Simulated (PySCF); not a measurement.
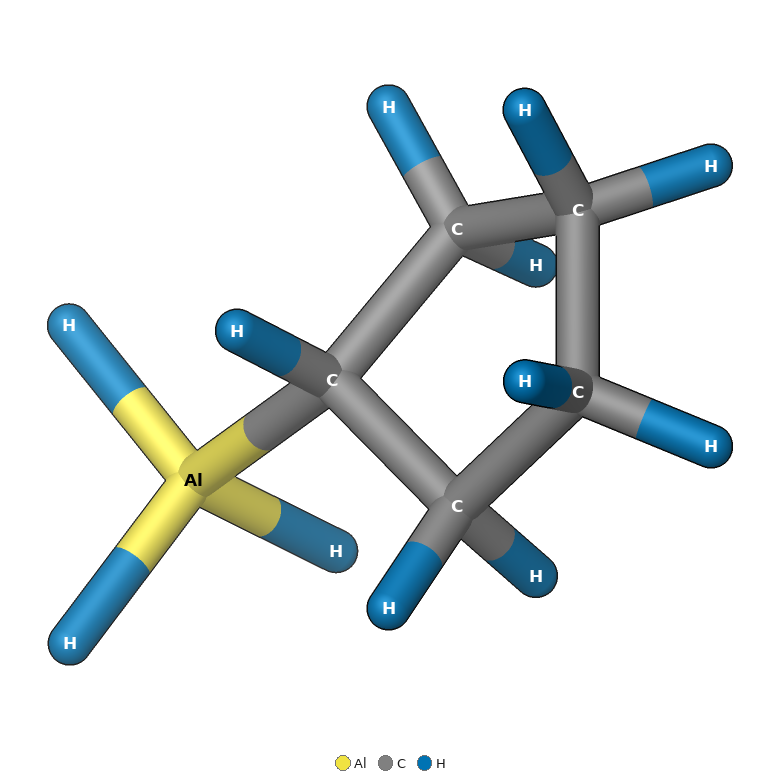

The species has charge −1 and is a spin singlet. Computed geometry: PBE0-D3(BJ)/def2-SVP optimisation. No frequency run is at hand to confirm it as a minimum. Level of theory: ωB97X-D/def2-SVPD, gas phase (PySCF 2.14.0).

Predict the main results.

The species is C5H12Al(-) (`[AlH3-][CH]1CCCC1`).
- HOMO energy (Kohn–Sham orbital): −4.03 eV
- mean static polarisability: 107.7 bohr³

Run time: the TDDFT wB97X-D/def2-SVPD run behind this (18 atoms in its input) took 3.6 min (wall time) on one thread (processor not recorded).
